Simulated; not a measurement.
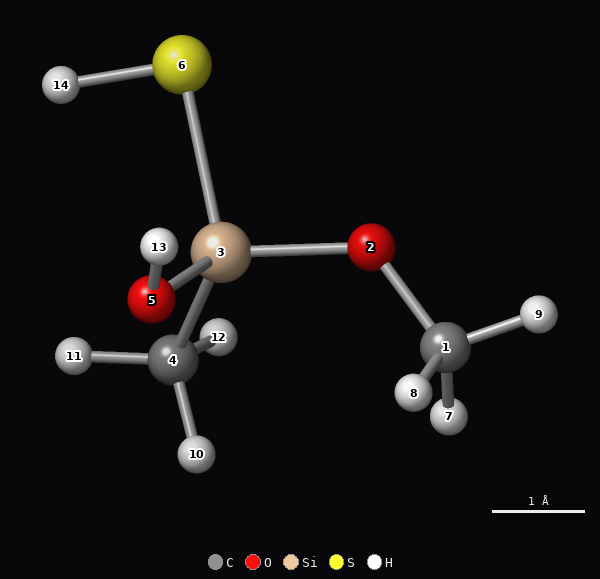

Figure 1. The input geometry (ball-and-stick view, seen at a tilt; atoms are numbered from 1 in the order of the input). Bond lengths as drawn: C–H 1.10 to 1.11 Å, C–O 1.41 Å, C–Si 1.86 Å, H–O 0.97 Å, H–S 1.35 Å, O–Si 1.66 to 1.67 Å and S–Si 2.15 Å.

## Run report: C₂H₈O₂SSi, nudged elastic band

The run: nudged elastic band of C₂H₈O₂SSi, SMILES CO[Si](C)(O)S. Method and program: RKS B3LYP-D4/def2-SVP.

It belongs to a series of runs on one base structure; here: band between the two ends. Figures and captions count atoms from 1; the log counts them from 0 in places.

What the program printed:
```
Engine: dft, x86_64-unknown-linux-gnu
Functional definition: B3LYP
  parameter a0 = 0.2
  parameter ax = 0.72
  parameter ac = 0.81
  exchange = (1 - a0 - ax)*slater_x + ax*b88_x + a0*exact_x
  correlation = (1 - ac)*vwn_rpa_c + ac*lyp_c
1389 factors; integrals over basis functions are off by at most 3.8e-4 eV
mean field evaluation 1: about -24993.3634 eV, gradient 7.7e1 eV
mean field evaluation 2: about -24981.8184 eV, gradient 1.1e2 eV
mean field evaluation 4: about -25005.2933 eV, gradient 3.7e0 eV
mean field evaluation 8: about -25005.3358 eV, gradient 5.3e-2 eV
mean field evaluation 16: about -25005.3358 eV, gradient 3.0e-5 eV
mean field -25005.33578805 eV, -918.9291409856 hartree, gradient 3.0e-5 eV, S^2 0.000000; 0 other end points of the search recorded, 0 dependent functions left out
the calculation of the forces begins
reference -25005.33605071 eV, -918.9291506379 hartree; 33, 33 occupied and 99, 99 virtual orbitals, 1389 factors
1389 factors; integrals over basis functions are off by at most 3.6e-4 eV
mean field evaluation 32: about -25005.3325 eV, gradient 2.9e-5 eV
mean field -25005.33247779 eV, -918.9290193359 hartree, gradient 2.9e-5 eV, S^2 0.000000; 0 other end points of the search recorded, 0 dependent functions left out
[... from here on the field's lines of each further geometry are left out, up to the last ...]
NEB iter   1: max|band force component| = 8.873e-1 eV/Å  barrier→ = 0.2222 eV  barrier← = 0.2186 eV  Δτ_max = 0.1990 Å  (293 SCF iters)
NEB iter   2: max|band force component| = 3.263e-1 eV/Å  barrier→ = 0.1047 eV  barrier← = 0.1011 eV  CI = image 4  Δτ_max = 0.1039 Å  (253 SCF iters)
NEB iter   3: max|band force component| = 2.292e-1 eV/Å  barrier→ = 0.0924 eV  barrier← = 0.0888 eV  CI = image 4  Δτ_max = 0.0487 Å  (239 SCF iters)
NEB iter   4: max|band force component| = 5.566e-2 eV/Å  barrier→ = 0.0905 eV  barrier← = 0.0870 eV  CI = image 4  Δτ_max = 0.0328 Å  (236 SCF iters)
NEB iter   5: max|band force component| = 4.883e-2 eV/Å  barrier→ = 0.0896 eV  barrier← = 0.0860 eV  CI = image 4  Δτ_max = 0.0292 Å  (236 SCF iters)
the calculation of the forces begins
reference -25005.32888217 eV, -918.9288871989 hartree; 33, 33 occupied and 99, 99 virtual orbitals, 1389 factors
1389 factors; integrals over basis functions are off by at most 3.9e-4 eV
mean field -25005.24544022 eV, -918.9258207641 hartree, gradient 7.7e-5 eV, S^2 0.000000; 1 other end points of the search recorded, 0 dependent functions left out
the calculation of the forces begins
reference -25005.24570263 eV, -918.9258304074 hartree; 33, 33 occupied and 99, 99 virtual orbitals, 1389 factors
NEB iter   6: max|band force component| = 2.230e-2 eV/Å  barrier→ = 0.0893 eV  barrier← = 0.0857 eV  CI = image 4  Δτ_max = 0.0000 Å  (490 SCF iters)
```

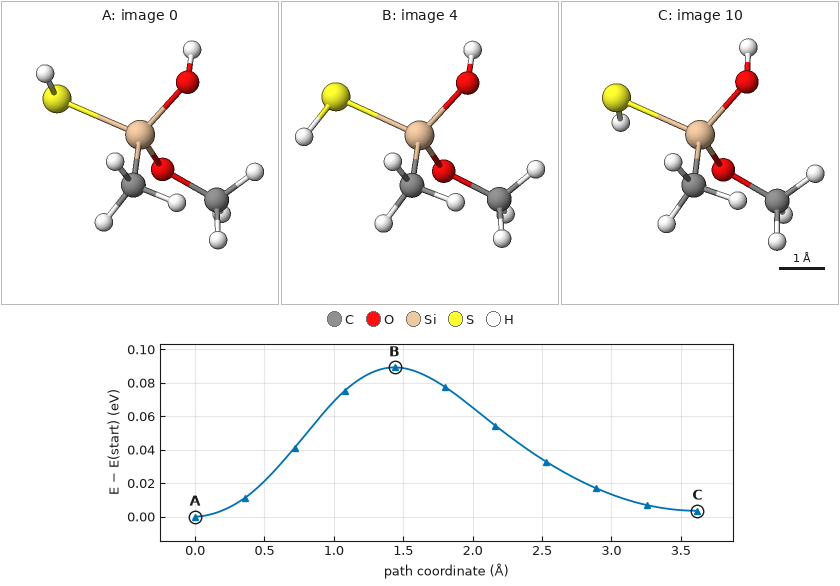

Figure 2. Images of the last band (counted from 0; ball-and-stick, seen at a tilt) above the energy along the path; the line is a cubic interpolation that uses the forces. The highest image is number 4, 0.089 eV above the start and 0.086 eV above the end (the climbing image); the end lies 0.004 eV above the start. The path is 3.62 Å long. The band converged in 6 iterations.

```
Total energy: -25005.80007835 eV, -918.9462033393 hartree
Atom 0 at    -1.949544     0.703302    -0.555373 Å, force    -0.001700     0.000926    -0.012090 eV/Å
Atom 1 at    -0.960410     0.795292     0.446295 Å, force    -0.011504     0.000657     0.012533 eV/Å
Atom 2 at     0.614489     0.285670     0.277073 Å, force     0.008472     0.000031    -0.001040 eV/Å
Atom 3 at     0.723853    -1.549505    -0.021533 Å, force     0.004219     0.009177    -0.011728 eV/Å
Atom 4 at     1.306709     1.028365    -1.043102 Å, force     0.001571    -0.007620    -0.002887 eV/Å
Atom 5 at     1.620604     0.869132     2.094310 Å, force     0.000884    -0.015931     0.008519 eV/Å
Atom 6 at    -2.229634    -0.346852    -0.762818 Å, force    -0.001081     0.002602     0.002370 eV/Å
Atom 7 at    -1.617948     1.161183    -1.505261 Å, force     0.000506    -0.000888     0.000102 eV/Å
Atom 8 at    -2.851777     1.232797    -0.211368 Å, force     0.000472     0.002969    -0.000121 eV/Å
Atom 9 at     0.254254    -1.807575    -0.984923 Å, force     0.002203     0.003561     0.004934 eV/Å
Atom 10 at     1.772927    -1.880473    -0.057978 Å, force     0.003225    -0.008024    -0.000841 eV/Å
Atom 11 at     0.204351    -2.107832     0.772819 Å, force    -0.001267    -0.004692     0.003949 eV/Å
Atom 12 at     1.452813     1.980631    -0.999085 Å, force    -0.006191    -0.000232     0.001180 eV/Å
Atom 13 at     1.646411    -0.393236     2.579844 Å, force     0.000190     0.017463    -0.004881 eV/Å
Dipole moment:    -0.152660    -0.157818    -0.225083 e Å
this run last wrote the band of iteration 6 to [file]
```

The last band as extended XYZ (Å, eV, eV/Å):
```
14
Properties=species:S:1:pos:R:3:forces:R:3 image=0 energy=-25005.88909
C    -1.8875    0.8394   -0.7093   -0.0144   0.0088  -0.0035
O    -0.9722    0.8791    0.3629    0.0087  -0.0069  -0.0017
Si    0.5349    0.1803    0.3608    0.0142   0.0076   0.0129
C     0.4750   -1.6623    0.1050   -0.0055  -0.0061  -0.0056
O     1.4857    0.7763   -0.8713   -0.0042  -0.0077  -0.0042
S     1.2610    0.7591    2.3027   -0.0025   0.0042   0.0027
H    -2.2699   -0.1829   -0.8885    0.0019  -0.0030   0.0043
H    -1.4368    1.2058   -1.6499    0.0020  -0.0011  -0.0001
H    -2.7455    1.4843   -0.4638   -0.0034   0.0014  -0.0030
H     0.0828   -1.9057   -0.8962    0.0019  -0.0014   0.0041
H     1.4798   -2.1059    0.1866   -0.0003   0.0015  -0.0013
H    -0.1728   -2.1317    0.8611   -0.0015  -0.0030  -0.0062
H     1.7082    1.7140   -0.8135    0.0023   0.0034   0.0034
H     2.4445    0.1210    2.1422    0.0008   0.0023  -0.0017
14
Properties=species:S:1:pos:R:3:forces:R:3 image=1 energy=-25005.87782
C    -1.9151    0.8179   -0.6837   -0.0017   0.0015  -0.0078
O    -0.9838    0.8694    0.3739   -0.0155  -0.0040   0.0038
Si    0.5421    0.2139    0.3438    0.0095  -0.0007   0.0014
C     0.5546   -1.6295    0.0831   -0.0029   0.0032  -0.0027
O     1.4337    0.8445   -0.9158    0.0038  -0.0127   0.0128
S     1.2798    0.7859    2.2839   -0.0114  -0.0144   0.0037
H    -2.2694   -0.2137   -0.8680   -0.0027   0.0039  -0.0031
H    -1.4914    1.2078   -1.6273    0.0041   0.0007   0.0003
H    -2.7881    1.4332   -0.4156    0.0013   0.0038  -0.0024
H     0.1272   -1.8864   -0.8999   -0.0016  -0.0021  -0.0008
H     1.5846   -2.0192    0.1081   -0.0031  -0.0083   0.0004
H    -0.0298   -2.1367    0.8654   -0.0079  -0.0051  -0.0022
H     1.6415    1.7858   -0.8655   -0.0023  -0.0019   0.0166
H     2.3012   -0.1018    2.2464    0.0304   0.0362  -0.0201
14
Properties=species:S:1:pos:R:3:forces:R:3 image=3 energy=-25005.81383
C    -1.9463    0.7434   -0.6023   -0.0044   0.0052  -0.0153
O    -0.9776    0.8262    0.4189   -0.0214  -0.0001   0.0021
Si    0.5858    0.2729    0.3010   -0.0003   0.0007   0.0071
C     0.6797   -1.5667    0.0237    0.0005   0.0072  -0.0061
O     1.3347    0.9714   -1.0138    0.0004  -0.0099   0.0062
S     1.4797    0.8687    2.1721   -0.0218  -0.0141   0.0198
H    -2.2440   -0.3035   -0.8011   -0.0040   0.0047  -0.0041
H    -1.5857    1.1817   -1.5507    0.0010   0.0012  -0.0044
H    -2.8437    1.2956   -0.2825   -0.0030   0.0054  -0.0082
H     0.2212   -1.8253   -0.9450    0.0009   0.0018   0.0085
H     1.7258   -1.9093   -0.0020    0.0009  -0.0053   0.0049
H     0.1464   -2.1143    0.8157   -0.0040  -0.0054   0.0066
H     1.5219    1.9167   -0.9692    0.0002  -0.0055   0.0110
H     1.8891   -0.3866    2.4640    0.0551   0.0141  -0.0280
14
Properties=species:S:1:pos:R:3:forces:R:3 image=4 energy=-25005.79982
C    -1.9495    0.7033   -0.5554   -0.0017   0.0009  -0.0121
O    -0.9604    0.7953    0.4463   -0.0115   0.0007   0.0125
Si    0.6145    0.2857    0.2771    0.0085   0.0000  -0.0010
C     0.7239   -1.5495   -0.0215    0.0042   0.0092  -0.0117
O     1.3067    1.0284   -1.0431    0.0016  -0.0076  -0.0029
S     1.6206    0.8691    2.0943    0.0009  -0.0159   0.0085
H    -2.2296   -0.3469   -0.7628   -0.0011   0.0026   0.0024
H    -1.6179    1.1612   -1.5053    0.0005  -0.0009   0.0001
H    -2.8518    1.2328   -0.2114    0.0005   0.0030  -0.0001
H     0.2543   -1.8076   -0.9849    0.0022   0.0036   0.0049
H     1.7729   -1.8805   -0.0580    0.0032  -0.0080  -0.0008
H     0.2044   -2.1078    0.7728   -0.0013  -0.0047   0.0039
H     1.4528    1.9806   -0.9991   -0.0062  -0.0002   0.0012
H     1.6464   -0.3932    2.5798    0.0002   0.0175  -0.0049
14
Properties=species:S:1:pos:R:3:forces:R:3 image=6 energy=-25005.83469
C    -1.9444    0.6166   -0.4484    0.0061  -0.0069   0.0049
O    -0.9055    0.7345    0.5006   -0.0059   0.0078   0.0065
Si    0.6730    0.2777    0.2327    0.0131  -0.0012   0.0011
C     0.7897   -1.5394   -0.1531    0.0002   0.0064  -0.0277
O     1.3145    1.1040   -1.0609    0.0216  -0.0075  -0.0054
S     1.7938    0.8133    1.9913    0.0060  -0.0264  -0.0031
H    -2.1931   -0.4402   -0.6614   -0.0005  -0.0011   0.0061
H    -1.6835    1.1041   -1.4057   -0.0002  -0.0025   0.0036
H    -2.8474    1.1040   -0.0486    0.0045  -0.0001   0.0089
H     0.2802   -1.7739   -1.1020   -0.0009  -0.0041  -0.0016
H     1.8412   -1.8513   -0.2402    0.0028  -0.0058  -0.0101
H     0.3168   -2.1331    0.6454    0.0028  -0.0016  -0.0015
H     1.3611    2.0654   -0.9958   -0.0154   0.0000   0.0061
H     1.1907   -0.1108    2.7751   -0.0342   0.0429   0.0121
14
Properties=species:S:1:pos:R:3:forces:R:3 image=7 energy=-25005.85610
C    -1.9464    0.5643   -0.3899    0.0049  -0.0078   0.0093
O    -0.8837    0.6993    0.5305   -0.0024   0.0072   0.0001
Si    0.6936    0.2680    0.2159    0.0124   0.0025   0.0049
C     0.8198   -1.5348   -0.2279   -0.0014   0.0056  -0.0213
O     1.3182    1.1302   -1.0620    0.0182  -0.0094  -0.0110
S     1.8248    0.7830    1.9738   -0.0071  -0.0217   0.0049
H    -2.1798   -0.4963   -0.6004   -0.0012  -0.0012   0.0052
H    -1.7224    1.0613   -1.3515   -0.0007  -0.0017   0.0033
H    -2.8470    1.0323    0.0374    0.0035  -0.0005   0.0082
H     0.2916   -1.7506   -1.1709   -0.0012  -0.0032  -0.0027
H     1.8731   -1.8305   -0.3471    0.0019  -0.0045  -0.0103
H     0.3755   -2.1558    0.5661    0.0033  -0.0024  -0.0026
H     1.3627    2.0891   -0.9631   -0.0083  -0.0022   0.0114
H     1.0072    0.1116    2.8180   -0.0219   0.0392   0.0006
14
Properties=species:S:1:pos:R:3:forces:R:3 image=9 energy=-25005.88214
C    -1.9608    0.4510   -0.2660   -0.0003  -0.0078   0.0071
O    -0.8579    0.5991    0.6036    0.0039   0.0036  -0.0087
Si    0.7181    0.2413    0.1953    0.0044   0.0084   0.0114
C     0.8965   -1.5217   -0.3718    0.0011   0.0026  -0.0002
O     1.2729    1.1840   -1.0584    0.0025  -0.0037  -0.0055
S     1.8302    0.6977    1.9858   -0.0121  -0.0096   0.0007
H    -2.1676   -0.6117   -0.4924   -0.0017   0.0000   0.0010
H    -1.8041    0.9812   -1.2231    0.0003   0.0008   0.0012
H    -2.8532    0.8751    0.2200    0.0015   0.0003   0.0040
H     0.3572   -1.6916   -1.3178    0.0001  -0.0011  -0.0026
H     1.9567   -1.7698   -0.5350    0.0010  -0.0011  -0.0055
H     0.4964   -2.2101    0.3888    0.0000  -0.0039  -0.0039
H     1.3729    2.1253   -0.8685    0.0009  -0.0029   0.0062
H     0.7297    0.6212    2.7684   -0.0015   0.0144  -0.0052
14
Properties=species:S:1:pos:R:3:forces:R:3 image=10 energy=-25005.88555
C    -1.7776    0.7768   -0.5927   -0.0018  -0.0049  -0.0070
O    -0.7836    0.8048    0.4098   -0.0003  -0.0009  -0.0004
Si    0.7153    0.0864    0.2785    0.0043   0.0038  -0.0059
C     0.5971   -1.7425   -0.0393   -0.0016  -0.0007   0.0010
O     1.5862    0.7080   -0.9974   -0.0017   0.0014   0.0012
S     1.6539    0.5687    2.1600   -0.0058  -0.0006  -0.0019
H    -2.1897   -0.2399   -0.7353    0.0042   0.0109   0.0018
H    -1.3906    1.1304   -1.5662   -0.0034  -0.0032   0.0100
H    -2.6035    1.4389   -0.2887    0.0039  -0.0033  -0.0019
H     0.1775   -1.9408   -1.0391    0.0007  -0.0001   0.0025
H     1.5937   -2.2090    0.0057   -0.0009  -0.0001  -0.0003
H    -0.0435   -2.2251    0.7148    0.0009  -0.0003  -0.0013
H     1.9067    1.6120   -0.8871    0.0001  -0.0021  -0.0002
H     0.5454    1.2024    2.6057    0.0014   0.0002   0.0025
```

This output came from the following input.

Input file:
```yaml
crystal:
  periodic: [false, false, false]
  atoms:
    - { symbol: C, position_ang: [-1.887475, 0.839417, -0.709278] }
    - { symbol: O, position_ang: [-0.972208, 0.879089, 0.362854] }
    - { symbol: Si, position_ang: [0.534858, 0.180291, 0.360816] }
    - { symbol: C, position_ang: [0.475007, -1.662272, 0.104987] }
    - { symbol: O, position_ang: [1.485675, 0.77628, -0.871271] }
    - { symbol: S, position_ang: [1.261038, 0.759137, 2.30272] }
    - { symbol: H, position_ang: [-2.26992, -0.182855, -0.888526] }
    - { symbol: H, position_ang: [-1.436815, 1.205753, -1.649853] }
    - { symbol: H, position_ang: [-2.745532, 1.484266, -0.463755] }
    - { symbol: H, position_ang: [0.082791, -1.905651, -0.896183] }
    - { symbol: H, position_ang: [1.479776, -2.105884, 0.186601] }
    - { symbol: H, position_ang: [-0.172813, -2.131671, 0.86106] }
    - { symbol: H, position_ang: [1.708214, 1.714008, -0.813518] }
    - { symbol: H, position_ang: [2.444503, 0.120992, 2.142247] }
basis:
  gaussian: { orbitals: def2-SVP }
hamiltonian:
  xc: b3lyp
  dispersion: d4
neb:
  order_check: false
  images: 9
  f_tol: 0.03
  max_iterations: 40
  initial_path: idpp
  final_atoms:
    - { symbol: C, position_ang: [-1.77185047, 0.85471445, -0.49478047] }
    - { symbol: O, position_ang: [-0.72408808, 0.83737215, 0.45170286] }
    - { symbol: Si, position_ang: [0.7325834, 0.05459112, 0.23879068] }
    - { symbol: C, position_ang: [0.51734574, -1.76686167, -0.07115936] }
    - { symbol: O, position_ang: [1.55850943, 0.63998419, -1.08327478] }
    - { symbol: S, position_ang: [1.79305803, 0.4918837, 2.06572869] }
    - { symbol: H, position_ang: [-2.23511298, -0.1428649, -0.61401273] }
    - { symbol: H, position_ang: [-1.42373751, 1.19291665, -1.4881364] }
    - { symbol: H, position_ang: [-2.55018998, 1.55157545, -0.146184] }
    - { symbol: H, position_ang: [0.03530958, -1.94480411, -1.04631202] }
    - { symbol: H, position_ang: [1.49363035, -2.27647508, -0.08062708] }
    - { symbol: H, position_ang: [-0.1013967, -2.22252048, 0.71713845] }
    - { symbol: H, position_ang: [1.92370823, 1.52891829, -0.99122982] }
    - { symbol: H, position_ang: [0.73932994, 1.17247023, 2.57125698] }
```

Launched with:
```bash
dft run input.yaml --threads 2 --pin off --max-ram 3072MiB --backend cpu --events-out ev --progress --plain --runs-dir out
```

Summary:

| quantity | value |
| --- | --- |
| outcome | converged |
| highest image above the start | 0.089 eV |
| highest image above the end | 0.086 eV |
| hardware | 2 threads of Intel Xeon @ 2.90GHz (Ice Lake), 16 GiB of memory available, shared host |
| wall time | 3.8 min (CPU time 7.3 min) |
| peak memory | 0.36 GiB |

Notes:

Whether the highest image is a saddle point, and of what order, was not checked.
